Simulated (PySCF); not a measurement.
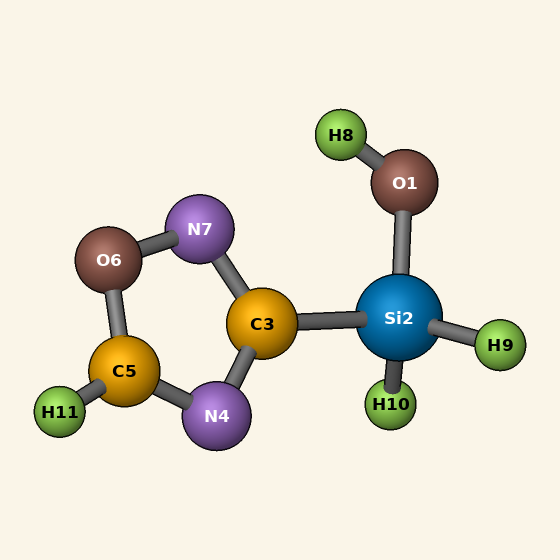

The questions are on isotropic NMR shieldings of the O atoms. Computed geometry: PBE0-D3(BJ)/def2-SVP optimisation. No frequency run is at hand to confirm it as a minimum. Method: GIAO PBE0/def2-TZVP NMR shielding, non-relativistic, gas phase (PySCF 2.14.0).

Give the isotropic NMR shieldings of the O atoms atom by atom.

```json
{"atom": "O1", "σ (ppm)": "322.3"}
{"atom": "O6", "σ (ppm)": "−95.5"}
```

The PBE0/def2-TZVP NMR shielding run behind this (11 atoms in its input) took 44 s (wall time) on one thread of Arm Neoverse V1, with a peak memory of 1.1 GiB. The host was shared, so the time is rough.
